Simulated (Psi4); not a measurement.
**OH− (hydroxide) at M06-2X/aug-cc-pVTZ**

What is the vertical ionisation energy of OH− (hydroxide) at M06-2X/aug-cc-pVTZ? 

The results are computed with Psi4 1.11.

2 further runs of the same task are left out: 2 set aside as unsound or not needed.

## Step 1: The structure to begin with

OH− has 2 atoms, charge -1, and is taken as a singlet. As SMILES, `[OH-]`. Geometry: relaxed at PBE0-D4/def2-TZVPD.

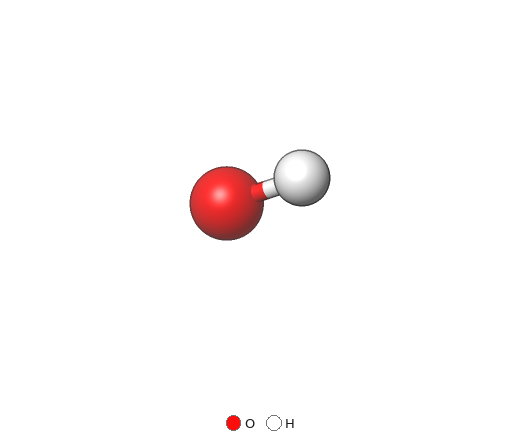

Viewed from a chosen angle; oxygen red, hydrogen white.

## Step 2: The energy at M06-2X/aug-cc-pVTZ

input.inp reads:

```
memory 1.6 GB

molecule mol {
  -1 1
  O      0.411800    -0.131800     0.212500
  H     -0.411800     0.131800    -0.212500
  symmetry c1
  no_reorient
  no_com
}

set puream true
set e_convergence 1e-09
set d_convergence 1e-08
set scf_type pk
set dft_radial_points 99
set dft_spherical_points 590

e_tot, wfn = energy('m06-2x/aug-cc-pVTZ', return_wfn=True)
oeprop(wfn, 'WIBERG_LOWDIN_INDICES', 'DIPOLE', 'LOWDIN_CHARGES', title='M06-2X')
```

Launch:

```sh
$ psi4 input.inp input.out -n 1
```

input.out:

```text
[...]
  Running in c1 symmetry.
[...]
  Nuclear repulsion =    4.393567039872163
[...]
  Multiplicity = 1
[...]
  Nalpha       = 5
  Nbeta        = 5
[...]
    Number of basis functions: 69
[...]
   @RKS iter   1:   -75.51252080518451   -3.07618e-01   1.19469e-02 ADIIS/DIIS
[...]
   @RKS iter  11:   -75.79579106638276   -6.48015e-12   2.08762e-09 DIIS
[...]
    Orbital Energies [Eh]
    ---------------------
    Doubly Occupied:
       1A    -19.257859     2A     -0.703623     3A     -0.161210
       4A     -0.024187     5A     -0.024187
[...]
  @RKS Final Energy:   -75.79579106638276
   => Energetics <=
    Nuclear Repulsion Energy =              4.3935670398721633
    One-Electron Energy =                -116.3978085430098588
    Two-Electron Energy =                  40.6022218780407869
    DFT Exchange-Correlation Energy =      -4.3937714412858622
    Empirical Dispersion Energy =           0.0000000000000000
    VV10 Nonlocal Energy =                  0.0000000000000000
    Total Energy =                        -75.7957910663827619
[...]
 Multipole Moments:
 ------------------------------------------------------------------------------------
     Multipole            Electronic (a.u.)      Nuclear  (a.u.)        Total (a.u.)
 ------------------------------------------------------------------------------------
 L = 1.  Multiply by 2.5417464519 to convert [e a0] to [Debye]
 Dipole X            :         -6.5260091            5.4473245           -1.0786845
 Dipole Y            :          2.0887032           -1.7434613            0.3452419
 Dipole Z            :         -3.3675982            2.8109676           -0.5566306
 Magnitude           :                                                    1.2619786
[...]
```

It took 5.4 s on 1 thread of Intel Xeon 6975P-C (Granite Rapids), shared host; peak memory 0.83 GiB.

## Step 3: Doublet neutral OH: energy and forces at UM06-2X/aug-cc-pVTZ

ho.xyz reads:

```xyz
2
HO
O      0.411800    -0.131800     0.212500
H     -0.411800     0.131800    -0.212500
```

ho.py reads:

```python
import psi4

psi4.set_memory(1600000000)
psi4.set_num_threads(1)
psi4.set_output_file('psi4.out', False)

with open('ho.xyz') as f:
    atoms = ''.join(f.readlines()[2:])
geom = psi4.geometry('0 2\n' + atoms + 'symmetry c1')

psi4.set_options({
    'basis': 'aug-cc-pVTZ',
    'reference': 'uks',
    'puream': True,
    'e_convergence': 1e-09,
    'd_convergence': 1e-08,
    'scf_type': 'pk',
    'dft_radial_points': 99,
    'dft_spherical_points': 590,
    'maxiter': 100,
})

energy_value, wavefunction = psi4.gradient("m06-2x", molecule=geom, return_wfn=True)
psi4.oeprop(wavefunction, "LOWDIN_CHARGES", "MAYER_INDICES", "QUADRUPOLE")
print('gradient / Eh bohr^-1')
print(energy_value.np.round(6))
print(f'energy = {wavefunction.energy():.10f} Eh')
```

Launch:

```sh
$ python ho.py
```

psi4.out:

```text
[...]
  Running in c1 symmetry.
[...]
  Nuclear repulsion =    4.393567039872164
[...]
  Multiplicity = 2
[...]
  Nalpha       = 5
  Nbeta        = 4
[...]
    Number of basis functions: 69
[...]
   @UKS iter   1:   -75.70266214044874   -4.97759e-01   4.04962e-03 ADIIS/DIIS
[...]
   @UKS iter  10:   -75.73375083650434   -1.35003e-12   2.41819e-09 DIIS
[...]
   @S^2 Observed:                7.529878877E-01
[...]
    Orbital Energies [Eh]
    ---------------------
    Alpha Occupied:
       1A    -19.699357     2A     -1.152002     3A     -0.570768
       4A     -0.507996     5A     -0.445221
    Alpha Virtual:
       6A     -0.006827     7A      0.086872     8A      0.102828
       9A      0.108598    10A      0.127603    11A      0.203197
      12A      0.208879    13A      0.210512    14A      0.337902
      15A      0.535602    16A      0.548341    17A      0.550404
      18A      0.619429    19A      0.625660    20A      0.735219
      21A      0.755588    22A      0.783579    23A      0.797803
      24A      0.852600    25A      0.854201    26A      0.880519
[...]
  @UKS Final Energy:   -75.73375083650434
   => Energetics <=
    Nuclear Repulsion Energy =              4.3935670398721642
    One-Electron Energy =                -112.6658259457676365
    Two-Electron Energy =                  36.7832547505652556
    DFT Exchange-Correlation Energy =      -4.2447466811741412
    Empirical Dispersion Energy =           0.0000000000000000
    VV10 Nonlocal Energy =                  0.0000000000000000
    Total Energy =                        -75.7337508365043419
[...]
  -Total Gradient:
     Atom            X                  Y                   Z
    ------   -----------------  -----------------  -----------------
       1        0.000000000000     0.000000000000    -0.008317719398
       2        0.000000000000    -0.000000000000     0.008323703928
[...]
 Multipole Moments:
 ------------------------------------------------------------------------------------
     Multipole            Electronic (a.u.)      Nuclear  (a.u.)        Total (a.u.)
 ------------------------------------------------------------------------------------
 L = 1.  Multiply by 2.5417464519 to convert [e a0] to [Debye]
 Dipole X            :         -0.0000000           -0.0000000           -0.0000000
 Dipole Y            :         -0.0000000           -0.0000000           -0.0000000
 Dipole Z            :          0.1860906           -0.8494811           -0.6633906
 Magnitude           :                                                    0.6633906
 L = 2.  Multiply by 1.3450342976 to convert [e a0^2] to [Debye ang]
 Quadrupole XX       :         -5.0897802            0.0000000           -5.0897802
 Quadrupole XY       :         -0.0755657            0.0000000           -0.0755657
[...]
```

The script printed:

```text
gradient / Eh bohr^-1
[[ 0.        0.       -0.008318]
 [ 0.       -0.        0.008324]]
energy = -75.7337508365 Eh
```

Wall time 8.4 s (1 thread of Intel Xeon 6975P-C (Granite Rapids), shared host); peak memory 0.83 GiB.

## Step 4: Results

At M06-2X/aug-cc-pVTZ:

| quantity | value |
| --- | --- |
| singlet OH−: total energy | -75.79579 Eh |
| singlet OH−: HOMO energy | -0.66 eV |
| singlet OH−: LUMO energy | 3.99 eV |
| singlet OH−: HOMO–LUMO gap (to an unbound level, set by the basis) | 4.65 eV |
| doublet neutral OH: total energy | -75.73375 Eh |
| doublet neutral OH: dipole moment | 1.69 D |
| doublet neutral OH: HOMO energy (highest over α and β) | -11.12 eV |
| doublet neutral OH: LUMO energy (lowest over α and β) | -2.97 eV |
| doublet neutral OH: ⟨S²⟩ | 0.753 |
| doublet neutral OH: largest force on an atom | 0.428 eV/Å |
| vertical detachment energy (to the doublet neutral) | 1.688 eV |

In words: The vertical ionisation energy comes to 1.69 eV (39 kcal/mol). The negative HOMO energy of the first species, 0.66 eV, lies 1.03 eV below that difference.
